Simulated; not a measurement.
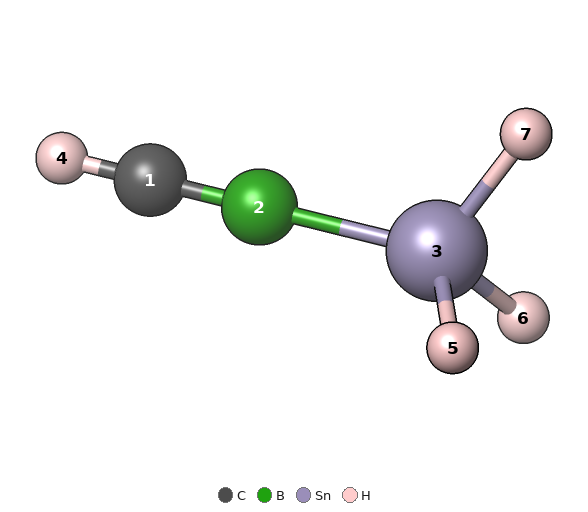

Numbered structure. The species has charge −1 and is a spin singlet. The geometry was computed by an optimisation with PBE0-D4/def2-TZVPD. No frequency run is at hand to confirm it as a minimum.

### Describe the coordination of atom 2.

B2 has 2 neighbours (C1 at 1.32, Sn3 at 2.15 Å); the arrangement is linear.

### Describe the coordination of atom 1.

C1 has 2 neighbours (B2 at 1.32, H4 at 1.07 Å); the arrangement is linear.

### Describe the coordination of atom 3.

Sn3 has 4 neighbours (B2 at 2.15, H5 at 1.74, H6 at 1.74, H7 at 1.74 Å); the arrangement is tetrahedral.

Time and hardware: the PBE0-D4/def2-TZVPD run behind this (7 atoms in its input) took 16 s of wall time on 2 threads of Arm Neoverse V2. The host was shared, and the program was a development build.
